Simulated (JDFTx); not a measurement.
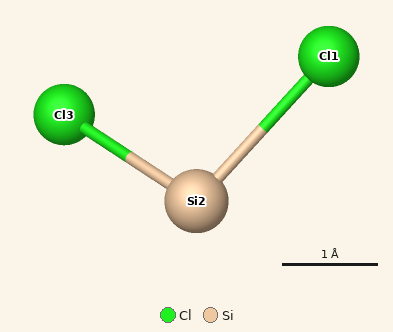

Fig. 1: The structure as given in the input (ball-and-stick view of the molecule without its box, seen at a tilt; atoms are numbered from 1 in the order of the input). An atom can appear more than once, as a periodic image.

SiCl2: solvation calculation

System: SiCl2 (3 atoms in the cell).
Method: Kohn-Sham DFT of a periodic cell, BLYP, PseudoDojo-SR-PBE-0.5-standard, no spin polarisation (JDFTx 1.7.0 (patched build)).

The run did not end well.

### Input file
```
lattice \
   20.7869873709     0.0000000000     0.0000000000 \
    0.0000000000    24.5664396201     0.0000000000 \
    0.0000000000     0.0000000000    18.8972612463
coords-type Lattice
ion Cl     0.5412454500     0.6245846200     0.5414000000 1
ion Cl     0.5578363600     0.3786461500     0.5160000000 1
ion Si     0.4445272700     0.5004153800     0.4654000000 1

ion-species pseudo/Cl.upf
ion-species pseudo/Si.upf
elec-cutoff 29
elec-ex-corr gga-x-b88 gga-c-lyp
kpoint-folding 1 1 1
elec-n-bands 9
electronic-minimize nIterations 100 energyDiffThreshold 1e-06
fluid LinearPCM
pcm-variant LA12
fluid-solvent H2O
fluid-minimize nIterations 200 knormThreshold 1e-10
initial-state vacuum.$VAR
core-overlap-check none
forces-output-coords Cartesian

dump-name fluid.$VAR
dump End Ecomponents EigStats BandEigs Kpoints Forces ElecDensity Dtot KEdensity
```

Machine: 1 thread of Arm Neoverse V2, 112 GiB of memory available, shared host.

Run as:
```bash
jdftx -c 1 -i fluid.in -o fluid.out
```

### What the program printed
```
*************** JDFTx 1.7.0 (patched build) ***************

Input parsed successfully to the following command list (including defaults):
[... the input with its defaults ...]

---------- Setting up symmetries ----------

Found 8 point-group symmetries of the bravais lattice
Found 1 space-group symmetries with basis
Applied RMS atom displacement 0 bohrs to make symmetries exact.

---------- Initializing the Grid ----------
R =
[       20.787            0            0  ]
[            0      24.5664            0  ]
[            0            0      18.8973  ]
unit cell volume = 9650.12
G =
[   0.302265          0          0  ]
[          0   0.255763          0  ]
[          0          0   0.332492  ]
Minimum fftbox size, Smin = [  104  120  92  ]
Chosen fftbox size, S = [  108  120  96  ]

---------- Exchange Correlation functional ----------
Initialized LibXC exchange functional 'Becke 88'
Initialized LibXC correlation functional 'Lee, Yang & Parr'

---------- Setting up pseudopotentials ----------
Width of ionic core gaussian charges (only for fluid interactions / plotting) set to 0.330009

Reading pseudopotential file 'pseudo/Cl.upf':
  'Cl' pseudopotential, 'PBE' functional
  Generated using ONCVPSP code by D. R. Hamann
  7 valence electrons, 2 orbitals, 6 projectors, 1001 radial grid points, with lMax = 2
    3S    l: 0   occupation:  2.0   eigenvalue: -0.760417
    3P    l: 1   occupation:  5.0   eigenvalue: -0.315867
  Core radius for overlap checks: 1.71 bohrs.

Reading pseudopotential file 'pseudo/Si.upf':
  'Si' pseudopotential, 'PBE' functional
  Generated using ONCVPSP code by D. R. Hamann
  4 valence electrons, 2 orbitals, 6 projectors, 1001 radial grid points, with lMax = 2
    3S    l: 0   occupation:  2.0   eigenvalue: -0.397365
    3P    l: 1   occupation:  2.0   eigenvalue: -0.149981
  Core radius for overlap checks: 1.86 bohrs.

Initialized 2 species with 3 total atoms.

Folded 1 k-points by 1x1x1 to 1 k-points.

---------- Setting up k-points, bands, fillings ----------
No reducable k-points.
Computing the number of bands and number of electrons
Calculating initial fillings.
nElectrons:  18.000000   nBands: 9   nStates: 1

----- Setting up reduced wavefunction bases (one per k-point) -----
average nbasis = 72001.000 , ideal nbasis = 71981.954

---------- Setting up ewald sum ----------
Optimum gaussian width for ewald sums = 7.072410 bohr.
Real space sum over 1089 unit cells with max indices [  5  4  5  ]
Reciprocal space sum over 2535 terms with max indices [  6  7  6  ]

---------- Allocating electronic variables ----------
Reading eigenvalues from 'vacuum.eigenvals'.
Initializing wave functions:  reading from 'vacuum.wfns'
----- createFluidSolver() ----- (Fluid-side solver setup)
   Initializing fluid molecule 'H2O'
     Initializing site 'O'
       Electron density: proportional to exp(-r/0.36935)*erfc((r-0.51523)/0.36823) with norm 6.826
       Charge density: gaussian nuclear width 0.478731 with net site charge 0.826
       Polarizability: cuspless exponential with width 0.32 and norm 3.73
       Hard sphere radius: 2.57003 bohrs
       Positions in reference frame:
         [ +0.000000 +0.000000 +0.000000 ]
     Initializing site 'H'
       Electron density: proportional to exp(-r/0.34641)*erfc((r-0)/0.390882) with norm 0.587
       Charge density: gaussian nuclear width 0.377945 with net site charge -0.413
       Polarizability: cuspless exponential with width 0.39 and norm 3.3
       Positions in reference frame:
         [ +0.000000 -1.441945 +1.122523 ]
         [ +0.000000 +1.441945 +1.122523 ]
     Net charge: 0   dipole magnitude: 0.927204
     Initializing spherical shell mfKernel with radius 2.61727 Bohr
     deltaS corrections:
       site 'O': -7.54299
       site 'H': -6.83917

Correction to mu due to finite nuclear width = -0.00127635
   Cavity determined by nc: 0.0007 and sigma: 0.6
   No cavitation or dispersion model.

-------- Electronic minimization -----------
	Linear fluid (dielectric constant: 78.4) occupying 0.922426 of unit cell:	Completed after 19 iterations at
ElecMinimize: Iter:   0  Etot: -34.027944687804350  |grad|_K:  4.709e-05  alpha:  1.000e+00
	Linear fluid (dielectric constant: 78.4) occupying 0.922122 of unit cell:	Completed after 8 iterations at
	Linear fluid (dielectric constant: 78.4) occupying 0.921929 of unit cell:	Completed after 8 iterations at
ElecMinimize: Iter:   1  Etot: -34.030449500896303  |grad|_K:  3.373e-05  alpha:  1.733e+00  linmin: -1.068e-02
	Linear fluid (dielectric constant: 78.4) occupying 0.921740 of unit cell:	Completed after 10 iterations at
	Linear fluid (dielectric constant: 78.4) occupying 0.921762 of unit cell:	Completed after 1 iterations at
ElecMinimize: Iter:   2  Etot: -34.031605432978736  |grad|_K:  2.461e-05  alpha:  1.556e+00  linmin: -3.495e-03
	Linear fluid (dielectric constant: 78.4) occupying 0.921712 of unit cell:	Completed after 8 iterations at
	Linear fluid (dielectric constant: 78.4) occupying 0.921730 of unit cell:	Completed after 4 iterations at
ElecMinimize: Iter:   3  Etot: -34.032024137090033  |grad|_K:  1.951e-05  alpha:  1.061e+00  linmin:  3.711e-03
	Linear fluid (dielectric constant: 78.4) occupying 0.921742 of unit cell:	Completed after 5 iterations at
	Linear fluid (dielectric constant: 78.4) occupying 0.921743 of unit cell:	Completed after 1 iterations at
ElecMinimize: Iter:   4  Etot: -34.032305993683167  |grad|_K:  1.301e-05  alpha:  1.152e+00  linmin: -1.012e-02
	Linear fluid (dielectric constant: 78.4) occupying 0.921799 of unit cell:	Completed after 7 iterations at
	Linear fluid (dielectric constant: 78.4) occupying 0.921801 of unit cell:	Completed after 0 iterations at
ElecMinimize: Iter:   5  Etot: -34.032437575690892  |grad|_K:  9.970e-06  alpha:  1.180e+00  linmin: -4.494e-02
	Linear fluid (dielectric constant: 78.4) occupying 0.921820 of unit cell:	Completed after 5 iterations at
	Linear fluid (dielectric constant: 78.4) occupying 0.921818 of unit cell:	Completed after 0 iterations at
ElecMinimize: Iter:   6  Etot: -34.032510116209707  |grad|_K:  7.770e-06  alpha:  1.059e+00  linmin:  2.430e-02
	Linear fluid (dielectric constant: 78.4) occupying 0.921788 of unit cell:	Completed after 5 iterations at
	Linear fluid (dielectric constant: 78.4) occupying 0.921772 of unit cell:	Completed after 3 iterations at
ElecMinimize: Iter:   7  Etot: -34.032568082513265  |grad|_K:  8.439e-06  alpha:  1.629e+00  linmin:  2.482e-02
	Linear fluid (dielectric constant: 78.4) occupying 0.921683 of unit cell:	Completed after 10 iterations at
	Linear fluid (dielectric constant: 78.4) occupying 0.921671 of unit cell:	Completed after 3 iterations at
ElecMinimize: Iter:   8  Etot: -34.032650159867629  |grad|_K:  1.223e-05  alpha:  1.872e+00  linmin: -2.459e-02
	Linear fluid (dielectric constant: 78.4) occupying 0.921461 of unit cell:	Completed after 16 iterations at
	Linear fluid (dielectric constant: 78.4) occupying 0.921380 of unit cell:	Completed after 16 iterations at
ElecMinimize: Iter:   9  Etot: -34.032727328535856  |grad|_K:  6.183e-05  alpha:  2.799e+00  linmin:  6.763e-02
ElecMinimize: 	Bad step direction: g.d > 0.
ElecMinimize: 	Undoing step.
	Linear fluid (dielectric constant: 78.4) occupying 0.921380 of unit cell:	Completed after 0 iterations at
ElecMinimize: 	Step failed: resetting search direction.
[... 81 further cycles ...]
ElecMinimize: Iter:  91  Etot: -34.148991023242708  |grad|_K:  6.462e-04  alpha:  2.590e-03  linmin: -2.057e-04
	Linear fluid (dielectric constant: 78.4) occupying 0.896212 of unit cell:	Completed after 16 iterations at
	Linear fluid (dielectric constant: 78.4) occupying 0.896216 of unit cell:	Completed after 0 iterations at
ElecMinimize: Iter:  92  Etot: -34.149687687951683  |grad|_K:  6.406e-04  alpha:  2.560e-03  linmin: -2.102e-04
	Linear fluid (dielectric constant: 78.4) occupying 0.895848 of unit cell:	Completed after 15 iterations at
	Linear fluid (dielectric constant: 78.4) occupying 0.895836 of unit cell:	Completed after 0 iterations at
ElecMinimize: Iter:  93  Etot: -34.150394436947472  |grad|_K:  6.354e-04  alpha:  2.642e-03  linmin: -2.157e-04
	Linear fluid (dielectric constant: 78.4) occupying 0.895459 of unit cell:	Completed after 16 iterations at
	Linear fluid (dielectric constant: 78.4) occupying 0.895463 of unit cell:	Completed after 0 iterations at
ElecMinimize: Iter:  94  Etot: -34.151082957419646  |grad|_K:  6.309e-04  alpha:  2.617e-03  linmin: -2.776e-04
	Linear fluid (dielectric constant: 78.4) occupying 0.895094 of unit cell:	Completed after 15 iterations at
	Linear fluid (dielectric constant: 78.4) occupying 0.895079 of unit cell:	Completed after 0 iterations at
ElecMinimize: Iter:  95  Etot: -34.151791343681886  |grad|_K:  6.265e-04  alpha:  2.725e-03  linmin: -3.997e-04
	Linear fluid (dielectric constant: 78.4) occupying 0.894698 of unit cell:	Completed after 16 iterations at
	Linear fluid (dielectric constant: 78.4) occupying 0.894699 of unit cell:	Completed after 0 iterations at
ElecMinimize: Iter:  96  Etot: -34.152490803894544  |grad|_K:  6.228e-04  alpha:  2.721e-03  linmin: -5.237e-04
	Linear fluid (dielectric constant: 78.4) occupying 0.894321 of unit cell:	Completed after 15 iterations at
	Linear fluid (dielectric constant: 78.4) occupying 0.894301 of unit cell:	Completed after 0 iterations at
ElecMinimize: Iter:  97  Etot: -34.153220728350178  |grad|_K:  6.192e-04  alpha:  2.861e-03  linmin: -6.557e-04
	Linear fluid (dielectric constant: 78.4) occupying 0.893906 of unit cell:	Completed after 16 iterations at
	Linear fluid (dielectric constant: 78.4) occupying 0.893905 of unit cell:	Completed after 0 iterations at
ElecMinimize: Iter:  98  Etot: -34.153946209832519  |grad|_K:  6.169e-04  alpha:  2.868e-03  linmin: -7.123e-04
	Linear fluid (dielectric constant: 78.4) occupying 0.893510 of unit cell:	Completed after 16 iterations at
	Linear fluid (dielectric constant: 78.4) occupying 0.893487 of unit cell:	Completed after 0 iterations at
ElecMinimize: Iter:  99  Etot: -34.154708875157418  |grad|_K:  6.151e-04  alpha:  3.031e-03  linmin: -8.142e-04
	Linear fluid (dielectric constant: 78.4) occupying 0.893069 of unit cell:	Completed after 16 iterations at
	Linear fluid (dielectric constant: 78.4) occupying 0.893067 of unit cell:	Completed after 0 iterations at
ElecMinimize: Iter: 100  Etot: -34.155472557750400  |grad|_K:  6.147e-04  alpha:  3.046e-03  linmin: -8.627e-04
ElecMinimize: None of the convergence criteria satisfied after 100 iterations.
Setting wave functions to eigenvectors of Hamiltonian
WARNING: the partial cores' own exchange and correlation, taken off the total, pulls at atoms by up to 1.4e-04 Eh/a0
   and adds 0.001 GPa to the pressure: cores overlap, or the grid is coarse for them. See exc-core.

# Ionic positions in lattice coordinates:
ion Cl   0.541245450000000   0.624584620000000   0.541400000000000 1
ion Cl   0.557836360000000   0.378646150000000   0.516000000000000 1
ion Si   0.444527270000000   0.500415380000000   0.465400000000000 1

# Forces in Cartesian coordinates:
force Cl   0.096153795381387   0.179280569580989   0.072230752426247 1
force Cl   0.114483407305057  -0.174375549455685   0.044275878205972 1
force Si  -0.164581777070745  -0.000826547965071  -0.090668989286436 1

# Energy components:
   A_diel =       -1.4482909584391805
   Eewald =        1.4595008982726743
       EH =       27.5028767146561357
     Eloc =      -71.7161803374654738
      Enl =        4.6560463044866980
      Exc =      -10.1431780378573713
 Exc_core =        2.9787853744890542
       KE =       12.5549674841070633
-------------------------------------
     Etot =      -34.1554725577504001

IonicMinimize: Iter:   0  Etot: -34.155472557750400  |grad|_K:  1.185e-01
IonicMinimize: None of the convergence criteria satisfied after 0 iterations.

#--- Lowdin population analysis ---
# oxidation-state Cl -0.681 -0.682
# oxidation-state Si +2.175

Dumping 'fluid.eigStats' ...
	eMin: -0.643857 at state 0 ( [ +0.000000 +0.000000 +0.000000 ] spin 0 )
	HOMO: +0.022045 at state 0 ( [ +0.000000 +0.000000 +0.000000 ] spin 0 )
	mu  : unavailable
	LUMO: unavailable
	eMax: +0.022045 at state 0 ( [ +0.000000 +0.000000 +0.000000 ] spin 0 )
	HOMO-LUMO gap: unavailable
	Optical gap  : unavailable
WARNING: the last solve of the electrons (or of bands or displaced states from it) ended unconverged.
Done!
```

### Outcome

```tsv
quantity	value
outcome	not converged
electrons treated	18
free energy	−929.4178 eV
largest force (length of the vector)	11.101 eV/Å
wall time	10 min
peak memory	0.56 GiB
```

### What went wrong

The run did not converge. Its last values are not results. Further notes kept with the run: electrons: none of the convergence criteria satisfied. Notes on the run: WARNING: the partial cores' own exchange and correlation, taken off the total, pulls at atoms by up to 1.4e-04 Eh/a0; WARNING: the last solve of the electrons (or of bands or displaced states from it) ended unconverged. Points of doubt noted for this run: forces on coarse density grid.
